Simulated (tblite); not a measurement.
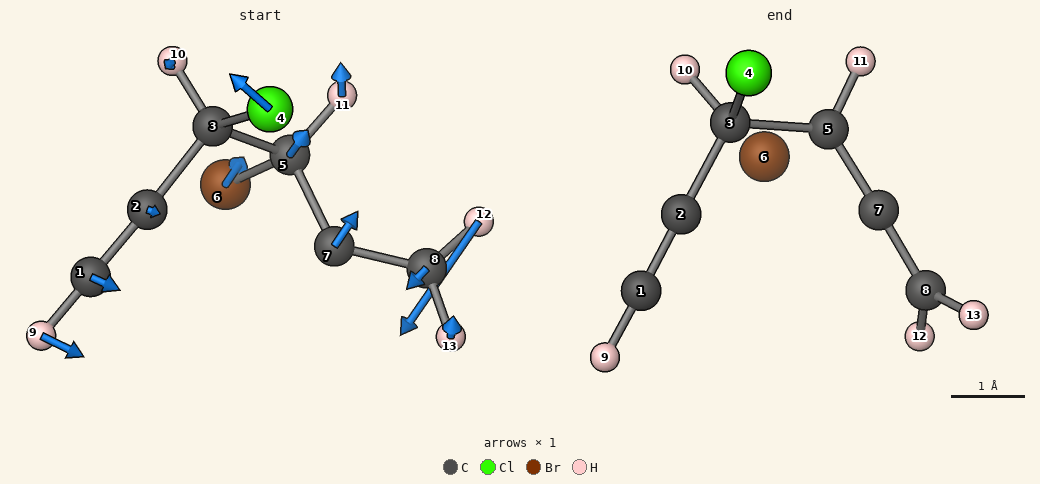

The structure of C6H5BrCl (multiplicity 2) before (left) and after (right) a relaxation, at one scale. The blue arrows give the displacements, at their true length.

The picture is a ball-and-stick view, seen at a tilt.

These are results of tblite 0.8.0, GFN2-xTB geometry optimisation, gas phase, not measurements. 

Q: What changed between the two?

A: Over 138 geometry steps the energy falls by 1.082 eV. The largest move after the best rigid fit is that of H12, 1.97 Å. Largest moves by element: H 1.97 Å, Cl 0.78 Å, Br 0.76 Å, C 0.64 Å. Among the contacts that change: C5–Br6 1.948 → 2.919 Å, C3–Br6 2.831 → 3.451 Å, Br6–C7 2.812 → 3.211 Å, C5–C7 1.500 → 1.315 Å. Bonds break, among them: C5–Br6 (1.95 → 2.92 Å). Bond angles that change, for instance: C5–C7–C8 123.6° → 177.8°, C3–C5–C7 105.2° → 123.3°, C7–C5–H11 113.3° → 120.4°.

Cost: the GFN2-xTB geometry optimisation behind this (13 atoms in its input) needed 0.98 s on one thread of Arm Neoverse V2, with a peak memory of 0.18 GiB. The host was shared with other jobs.
